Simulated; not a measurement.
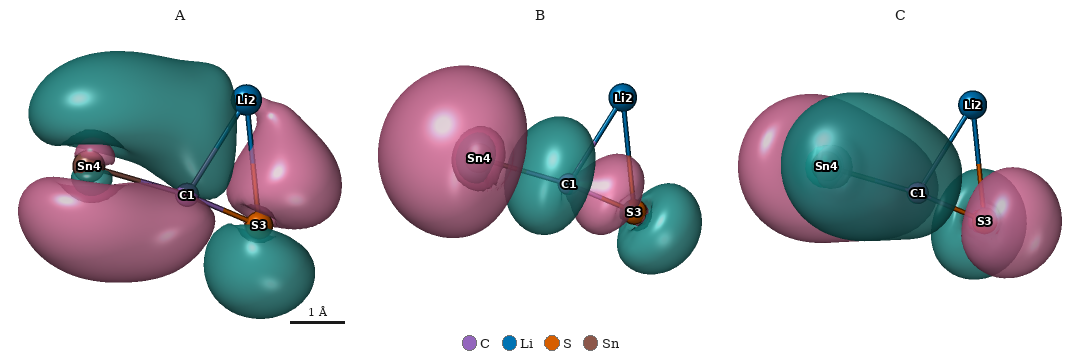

Figure. CLiSSn (charge +1). Three frontier orbitals at ±0.08 Å⁻³ᐟ² (teal and pink are the two phases), in no order.

Geometry: B3LYP-D4/def2-TZVP; core potentials replace the inner electrons of Sn.

Theory: isolated molecule in a Gaussian basis; Kohn-Sham density functional theory, functional PBE0.

The calculation's input:

```
crystal:
  periodic: [false, false, false]
  atoms:
    - {symbol: C, position_ang: [-1.357914, 0.664856, 0.818990]}
    - {symbol: Li, position_ang: [-2.142794, 0.915657, 2.806002]}
    - {symbol: S, position_ang: [-2.714197, -0.150566, 0.801607]}
    - {symbol: Sn, position_ang: [0.458404, 1.678724, 0.626178]}
basis:
  gaussian: {orbitals: def2-TZVPD}
total_charge: 1
hamiltonian: {xc: {name: PBE0}}
output: {forces: true, orbitals: {seedname: orbitals}}
```

Command:

```sh
dft run input.yaml --threads 2 --pin off --max-ram 4350MiB --events-out events.jsonl --progress --plain --runs-dir runs
```

Question: Order the three orbitals by energy and name them.

Answer: B is the HOMO−1 (−13.11 eV). By Hirshfeld shares it lies mainly on Sn4 (about 60 %), C1 (about 25 %) and S3 (about 15 %); it is symmetric in the molecular plane (an in-plane orbital: σ, lone-pair or in-plane π type). A is the HOMO (−10.01 eV). It lies mainly on Sn4 (about 40 %), S3 (about 30 %), C1 (about 25 %) and Li2 (about 10 %); it is symmetric in the molecular plane (an in-plane orbital: σ, lone-pair or in-plane π type). C is the LUMO (−8.26 eV). By Hirshfeld shares it lies mainly on Sn4 (about 50 %), S3 (about 25 %) and C1 (about 20 %); it changes sign across the molecular plane (π type); π-bonding across C1–Sn4; π-antibonding (a node) across C1–S3.

Question: What is the HOMO–LUMO gap?

Answer: 1.75 eV between the orbital energies.

Timing: the run behind this (4 atoms in its input) took 4.8 s of wall time on 2 threads of Arm Neoverse V2. The host was shared, so the time is rough. The program was a development build.
